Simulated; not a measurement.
Single-point calculation of CeO₂

System: CeO₂ (Fm-3m, 3 atoms in the cell).
Method: DFT PBEsol, scalar-relativistic, plane waves, PAW, no spin polarisation.

It belongs to a series of runs on one base structure; here: constrained RPA, f model.

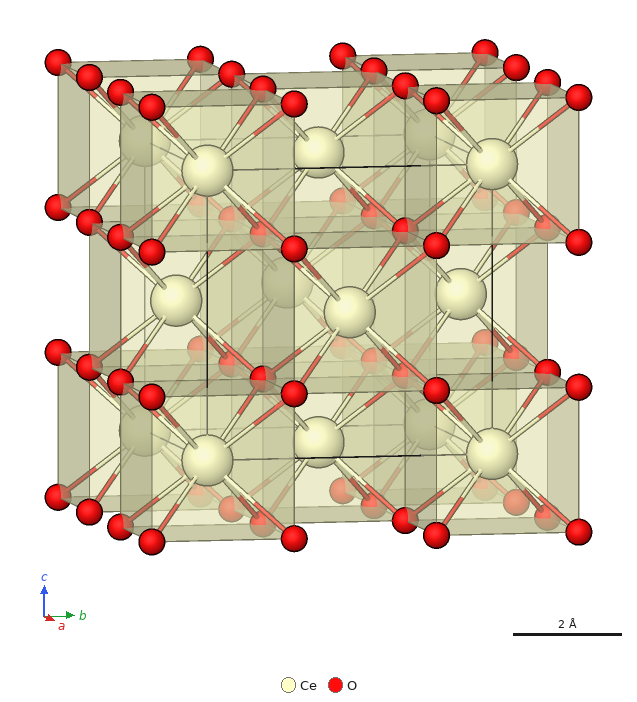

**Figure 1.** The structure as given in the input (polyhedral view of the cell 4 times as large as that of the calculation, set on its symmetry axes, seen slightly off an axis; polyhedra are completed across the faces of the cell).

Input
```yaml
crystal:
  lattice:
    - [0.0, 2.7048609279, 2.7048609279]
    - [2.7048609279, 0.0, 2.7048609279]
    - [2.7048609279, 2.7048609279, 0.0]
  atoms:
    - { symbol: Ce, position: [0.0, 0.0, 0.0] }
    - { symbol: O, position: [0.25, 0.25, 0.25] }
    - { symbol: O, position: [0.75, 0.75, 0.75] }
basis:
  ecutwfc: 420
  ecutrho_ratio: 4
kpoints:
  mp_grid: { grid: [4, 4, 4] }
hamiltonian:
  xc: pbesol
scf:
  occupations: { method: gaussian, width: 0.05 }
  n_extra_bands: 20
output:
  eigenvalues: true
  crpa:
    accuracy: low
    n_empty_bands: 132
    ecut_chi: 150.0
    kmesh: [4, 4, 4]
    target_bands: [c1, c7]
    projections: [{ species: Ce, l: f }]
```

Launch command:
```bash
dft run input.yaml --threads 4 --pin off --max-ram 6144MiB --backend cpu --events-out ev --progress --plain --runs-dir out
```

Output
```
Ce: projections on atomic orbitals take those of the free atom [Kr 4d10] 4f1 5s2 5p6 5d1 6s2, of charge +0.00 (hamiltonian.pseudopotentials.projection_atoms); the dataset's partial waves leave at most 1.4e-5 of an orbital's norm unspanned inside its sphere
scf.n_extra_bands = 20 over 12 filled bands (N_el = 24.0): the run solves 32 bands
Engine: dft, aarch64-unknown-linux-gnu
Pseudopotentials: kind: paw
Pseudopotential: Ce, paw, valence charge 12, recommended cutoff 420 eV (normal), Ce.paw
Pseudopotential: O, paw, valence charge 6, recommended cutoff 420 eV (normal), O.paw
Functional definition: PBEsol
  exchange = pbesol_x
  correlation = pbesol_c
Crystal: 3 atoms, lattice volume = 39.579 Å³
Basis set: ecut = 420 eV, 749 PW (Γ)
Bands: 32, of which v1, the nominal top of the filled ones, is band 12 counted from 1 (11 counted from 0)
Symmetry: 48 space group operations
Space group: Fm-3m (ITA 225), of the structure as read, at distance tolerance 3.4e-5 Å
k-points: 8 of 64
Non-local potential: Ce, projectors of the file, l = 0: 3, l = 1: 2, l = 2: 2, l = 3: 3
Non-local potential: O, projectors of the file, l = 0: 2, l = 1: 2, l = 2: 1
PAW form: soft (Blöchl's): semilocal exchange-correlation on the pseudo side does not see the compensation charge
PAW frozen core: Ce, regenerated for the run's functional, and the local potential with it (the file was generated under x = pbe(κ = 0.804, μ = 0.2195149727645171), c = pbe(β = 0.06672455060314922))
PAW frozen core: O, regenerated for the run's functional, and the local potential with it (the file was generated under x = pbe(κ = 0.804, μ = 0.2195149727645171), c = pbe(β = 0.06672455060314922))
PAW one-centre angular grid: Ce, 590 points (default); XC on 64 Gauss nodes
PAW one-centre angular grid: O, 110 points (default); XC on 64 Gauss nodes
Initial density: superposition of atomic densities (neutral atoms: chi_scale 0, normalization atom), corrected by the library's trained network
Initial wavefunctions: pseudopotential atomic-orbital guess
Functional: x = pbesol(κ = 0.804, μ = 0.12345679012345678), c = pbesol(β = 0.046)
SCF iter   1: F=—  HF=-7611.946607 eV  |F-HF|=—  |Δ(HF+E_count)|=         —  Δρ=2.08e-2  dr2=1.60e-1  ethr=1.77e-3  ⟨swp⟩=5.6  Hψ=1230  notcnv=0  defer=18
preconditioner: auto → none  [insulator: Δε(μ)=1.808 eV  Ē_g=18.472 eV  σ=0.050 eV  W_gap=1.00  n_scr=14 (ndim 8)  ℏωp=27.7 eV  f_vac=0.033  D(μ)=0.00/eV (n_scr^D=0)  ε∞_Penn≈3.2]
SCF iter   2: F=—  HF=-7612.061602 eV  |F-HF|=—  |Δ(HF+E_count)|=   1.15e-1  Δρ=4.56e-2  dr2=9.30e-1  ethr=6.66e-4  ⟨swp⟩=3.8  Hψ=484  notcnv=0  defer=103  recentre
SCF iter   3: F=—  HF=-7611.925601 eV  |F-HF|=—  |Δ(HF+E_count)|=   1.36e-1  Δρ=4.56e-3  dr2=5.33e-3  ethr=6.66e-4  ⟨swp⟩=3.0  Hψ=312  notcnv=0  defer=103
SCF iter   4: F=—  HF=-7611.925264 eV  |F-HF|=—  |Δ(HF+E_count)|=   3.37e-4  Δρ=3.35e-3  dr2=4.69e-3  ethr=2.22e-5  ⟨swp⟩=2.2  Hψ=301  notcnv=0  defer=103
SCF iter   5: F=—  HF=-7611.927479 eV  |F-HF|=—  |Δ(HF+E_count)|=   2.22e-3  Δρ=6.65e-3  dr2=1.97e-2  ethr=1.95e-5  ⟨swp⟩=2.2  Hψ=315  notcnv=0  defer=103  recentre
SCF iter   6: F=—  HF=-7611.924743 eV  |F-HF|=—  |Δ(HF+E_count)|=   2.74e-3  Δρ=3.47e-4  dr2=4.48e-5  ethr=1.95e-5  ⟨swp⟩=2.0  Hψ=279  notcnv=0  defer=103
SCF iter   7: F=—  HF=-7611.924741 eV  |F-HF|=—  |Δ(HF+E_count)|=   1.98e-6  Δρ=1.28e-4  dr2=7.83e-6  ethr=1.87e-7  ⟨swp⟩=1.2  Hψ=259  notcnv=0  defer=101
SCF iter   8: F=-7611.924740 eV  HF=-7611.924740 eV  |F-HF|=2.80e-8  |Δ(HF+E_count)|=   8.13e-7  Δρ=1.24e-5  dr2=3.93e-8  ethr=4.17e-10  ⟨swp⟩=7.6  Hψ=1463  notcnv=0
SCF 1 converged in 8 iterations: F = -7611.924740 eV  dr2 = 3.93e-8
  greatest PAW one-centre occupation: 0.988 electrons in one spin orbital (limit 2), on the Ce atom at site 0 (counted from 0), in its partial waves of l = 0
```

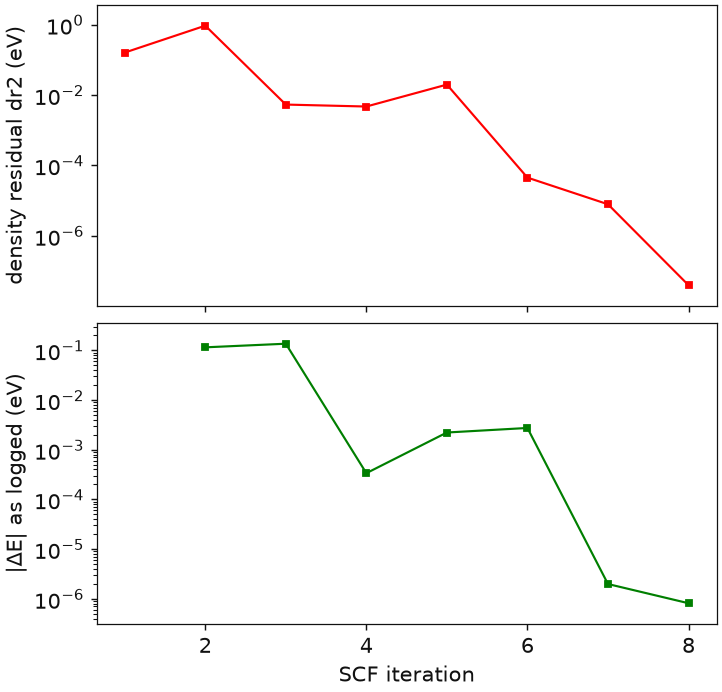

**Figure 2.** Convergence of the self-consistent field: density residual dr2 and size of the energy change against the SCF iteration. The residual falls unevenly and jumps up by a factor of two or more 2 times on the way down.

```
NSCF: frozen V_eff on 8 k-points
NSCF: frozen V_eff on 64 k-points
cRPA screening: q 1/64
cRPA screening: q 2/64
cRPA screening: q 10/64 (q-point 3)
cRPA screening: q 14/64 (q-point 6)
cRPA screening: q 20/64 (q-point 7)
cRPA screening: q 44/64 (q-point 8)
cRPA screening: q 56/64 (q-point 11)
cRPA screening: q 59/64 (q-point 28)
SCF converged after 8 iterations
Free energy (F): -7611.924740 eV
Harris-Foulkes:  -7611.924740 eV  (|F-HF|=2.80e-8)
Internal energy: -7611.924740 eV  (E = F + TS)
E sigma→0 (E₀):  -7611.924740 eV
Fermi energy:    12.062559 eV
--- Per-component energies (eV) ---
  E_band       = 28.219928
  E_kinetic    = 737.997946
  E_local      = -917.832929  (includes V_loc(G=0)·N_el)
  E_nonlocal   = 34.201452
  E_hartree    = 324.635838
  E_xc         = -376.060826
  E_vxc        = -445.100324  (∫ρ·V_xc dr)
  E_paw        = -5685.326863  (= ΣΔE_a)
  E_vpaw       = -30.322864  (= ΣTr[D̂ρ^β])
  E_aug_tail   = 0.004843  (compensation charges beyond the density's cutoff)
  E_ewald      = -1729.841073
  E_core_change = 0.296871  (= ΣΔE_core)
  E_smearing   = -0.000000  (= −TS)
  E_closure    = -0.000000  (closes the sum)
  Σ components = -7611.924740   (vs F -7611.924740, Δ=0.00e0)
--- Band table (eV; the first three rows and the last of 8) ---
  k-point 0: bands = ["-21.3159", "-5.1859", "-4.2132", "-3.5303", "-3.5303", "-3.5303", "7.1314", "7.1314", "7.1314", "10.4433", "10.4433", "10.4433", "13.3765", "13.3765", "13.3765", "13.6498", "14.0539", "14.0539", "14.0539", "17.0635", "17.0635", "17.8599", "23.4220", "23.4220", "23.4220", "26.9250", "26.9250", "26.9250", "34.4716", "36.7142", "36.7142", "37.5713"]
  k-point 1: bands = ["-21.2094", "-6.5670", "-4.6568", "-3.6585", "-3.6585", "-2.0188", "7.6162", "7.6162", "8.4772", "10.0384", "10.2753", "10.2753", "13.3101", "13.3101", "13.3814", "13.5681", "13.7737", "13.8561", "13.8561", "17.6715", "17.6715", "19.0919", "22.2877", "22.8259", "22.8259", "25.3845", "28.5157", "28.5157", "33.5016", "33.5016", "36.1358", "37.1385"]
  k-point 2: bands = ["-21.0987", "-7.3916", "-5.0419", "-3.7796", "-3.7796", "-1.0140", "8.0175", "8.0175", "9.7767", "9.8286", "10.2609", "10.2609", "13.0497", "13.2402", "13.2402", "13.3863", "13.8960", "13.8960", "13.9819", "17.8174", "17.8174", "20.0338", "20.4611", "22.3147", "22.3147", "26.2671", "30.5324", "30.5324", "32.8444", "33.4852", "33.4852", "35.1468"]
  k-point 7: bands = ["-21.0254", "-6.8918", "-6.8918", "-4.1795", "-1.7064", "-1.7064", "8.0691", "8.7360", "9.9918", "9.9918", "10.3266", "10.3798", "13.1240", "13.2498", "13.2498", "13.4926", "13.4926", "13.5207", "14.2788", "17.3243", "18.6201", "20.0986", "20.0986", "21.7815", "25.5064", "27.8162", "27.8162", "28.6933", "31.0876", "31.0876", "33.2092", "35.8443"]
--- cRPA (band scheme, projected local orbitals): target bands 13..19 (1-based), 7 Wannier function(s), 4×4×4 mesh, 144 bands' worth read of 149 solved, ecut_chi 150.0 eV, v(q+G=0) probe_charge, pair densities all_electron ---
  bands read: the sum over 144 bands ends inside a degenerate multiplet in 3 slots, whose members it reads at an even weight; the widest, k=10: bands 144 to 145 (counted from 1) at 1/2 each
  χ-basis size per q: N_G = 156..174
  window electrons = 0.0000, filled by tetrahedron_uncorrected; constrained ε̄⁻¹(q = 0, 0) head = 0.131837; min gauge Gram eig = 0.7393
  Kanamori averages over each shell's own Wannier functions (sites counted from 0, functions from 1):
    Site 0, 4F, 7 of 7 f orbitals (Wannier functions 1, 2, 3, 4, 5, 6, 7; wannier90's mr 1, 2, 3, 4, 5, 6, 7):
      screened: U = 3.5282 eV, U' = 2.5308 eV, J = 0.4687 eV
      screened f-shell averages: U_bar = F0 = 2.6733 eV, J_bar = 0.6112 eV
      screened, to within: U = 8.0e-2 eV, U' = 8.0e-2 eV, J = 8.1e-3 eV
      screened f-shell averages, to within: U_bar = 6.7e-2 eV, J_bar = 1.1e-2 eV
      bare: V = 23.3102 eV, V' = 21.9516 eV, J = 0.6276 eV
      bare f-shell averages: V_bar = F0 = 22.1457 eV, J_bar = 0.8217 eV
  Hermiticity witness max|P − P†| over intra, direct and exchange elements: 2.13e-14 eV (screened), 7.11e-15 eV (bare)
  Reality witness max|Im| over intra, direct and exchange elements: 1.20e-17 eV (screened), 2.29e-18 eV (bare)
```

File populations.tsv
```
format = "dft-crpa/5"
scheme = "band"
gauge = "projected_orbitals"
pair_densities = "all_electron"
projection_atoms = { Ce = "[Kr 4d10] 4f1 5s2 5p6 5d1 6s2" }
channels = "unpolarised"
target_bands = [13, 19] # 1-based inclusive; [c1, c7]
n_wann = 7
kmesh = [4, 4, 4]
coulomb_singularity = "probe_charge" # how the value at q + G = 0 is made
n_bands = 144 # of the sum over states
n_bands_solved = 149 # n_bands and the guard bands above it
multiplets_cut = [{ ik = 10, bands_in_whole_multiplets = 143, multiplet_ends_at = 145 }, { ik = 34, bands_in_whole_multiplets = 143, multiplet_ends_at = 145 }, { ik = 40, bands_in_whole_multiplets = 143, multiplet_ends_at = 145 }] # where n_bands ends inside a multiplet, whose members the sum reads at an even weight
ecut_chi_ev = 150.0 # of the sum over states
n_g_chi_min = 156 # of the sum over states
n_g_chi_max = 174 # of the sum over states
occupation_method = "tetrahedron_uncorrected" # the fill of the pass's bands
window_electrons = 0.0
eps_inv_head = 0.13183657842898724 # over all bands where the run has bounds, under no bound itself
head_ev = 0.40223427145669854 # what the value at q + G = 0 adds to the screened u_ev, u_prime_ev and u_bar_ev
gauge_min_gram_eig = 0.7392872569359413
accuracy = "low"
bounded_pairs = "on_site"
relative_bound_asked = 0.05 # of a bounded pair's interaction with itself less a negative term about q + G = 0
relative_bound = 0.04191593243061277 # the widest that a transfer ended at; inf where a lower bound tells none
atom_cut_share = 0.016654176727312228 # the most of relative_bound that the cut of the atoms' weakest response takes off q + G = 0
n_iterations_per_q = [1, 1, 1, 1, 1, 1, 1, 1, 1, 1, 1, 1, 1, 1, 1, 1, 1, 1, 1, 1, 1, 1, 1, 1, 1, 1, 1, 1, 1, 1, 1, 1, 1, 1, 1, 1, 1, 1, 1, 1, 1, 1, 1, 1, 1, 1, 1, 1, 1, 1, 1, 1, 1, 1, 1, 1, 1, 1, 1, 1, 1, 1, 1, 1] # Sternheimer iterations of each transfer, or of the one that it is turned from
solved_q = [0, 1, 2, 5, 6, 7, 10, 27] # counted from 0 in that order: the transfers that were solved themselves
n_responses = 337 # of points of the mesh and spins, over the transfers in solved_q
omitted_band_gap_ev = 109.53616403373593 # the levels above the bands read over the highest of their spin channel that holds electrons, at the least
largest_band_residual_ev = 7.555703292440162e-6
dielectric_floor = 0.8419000962037455 # under the dielectric matrices' eigenvalues off q + G = 0

[[shells]]
site = 0 # counted from 0, as a deck's `site` is
l = "f"
label = "4F" # of the pseudo-atomic shell
wannier_functions = [1, 2, 3, 4, 5, 6, 7] # counted from 1, as the tensor files' indices are
mr = [1, 2, 3, 4, 5, 6, 7] # each function's real harmonic by wannier90's number, 1 to 2l+1, in the order of wannier_functions

[shells.screened]
u_ev = 3.5282104120318385
u_prime_ev = 2.530766092806993
j_ev = 0.4686818753901571
u_bar_ev = 2.6732581384105423
j_bar_ev = 0.6111739209937065

[shells.screened_half_width]
u_ev = 0.07981255710627665
u_prime_ev = 0.07976122489520202
j_ev = 0.008071457446862693
u_bar_ev = 0.0669711200711201
j_bar_ev = 0.010211696952722117

[shells.bare]
v_ev = 23.310150776765322
v_prime_ev = 21.95157225243048
j_ev = 0.6276087004914287
v_bar_ev = 22.14565489876403
j_bar_ev = 0.8216913468249776
```

Key numbers

```json
{"quantity": "outcome", "value": "converged"}
{"quantity": "space group (tolerance 0.01 Å)", "value": "Fm-3m (225)"}
{"quantity": "electrons treated", "value": "24"}
{"quantity": "free energy", "value": "−7611.9247 eV"}
{"quantity": "Fermi energy", "value": "12.063 eV"}
{"quantity": "gap on the k-point mesh", "value": "1.98 eV"}
{"quantity": "hardware", "value": "4 threads of Arm Neoverse N1, 24 GiB of memory available, shared host"}
{"quantity": "wall time", "value": "48 s (CPU time 2.9 min)"}
{"quantity": "peak memory", "value": "0.67 GiB"}
```
